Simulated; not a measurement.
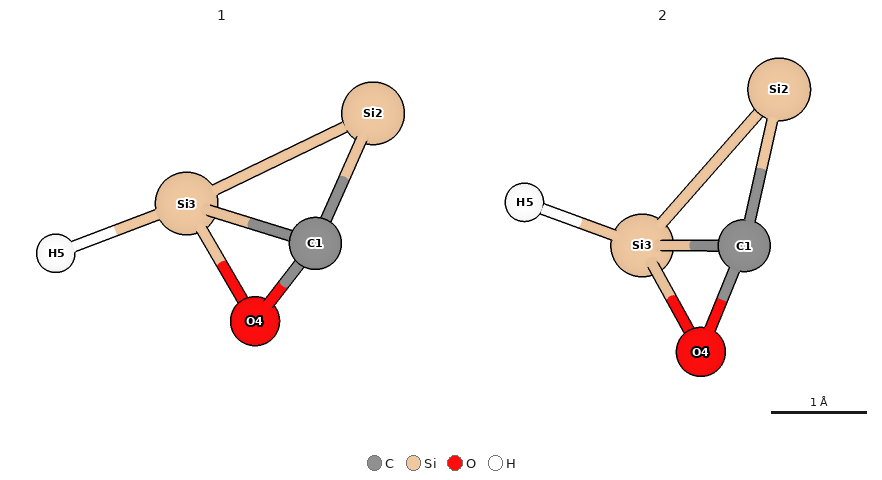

Two geometries of CHOSi2 (multiplicity 2), drawn at one scale. One is the start of a relaxation, the other its converged end. A ball-and-stick model, seen from a free direction.

These are results of an electronic-structure code, UKS PBE0-D4/def2-TZVP, not measurements. Settings: force threshold 0.005 eV/Å; at most 200 steps.

### Which geometry has the lower energy?

Structure 2 is the relaxed one. The energy falls by 37.1 kcal/mol in 13 geometry steps. The largest force component goes from 2.5 to 0.0023 eV/Å. H5 moves most after the best rigid fit: 0.70 Å. Largest moves by element: H 0.70 Å, Si 0.65 Å, C 0.48 Å, O 0.47 Å. Among the contacts that change: Si3–O4 1.688 → 2.118 Å, Si2–Si3 2.261 → 2.532 Å, C1–Si3 2.276 → 2.075 Å, C1–O4 1.364 → 1.211 Å. Among the angles between lasting bonds that change: Si2–Si3–H5 165.2° → 91.0°, Si2–C1–O4 100.2° → 157.4°, C1–Si3–H5 120.7° → 89.6°. Cost: 35 s on 2 threads of Intel Xeon 6975P-C (shared host).
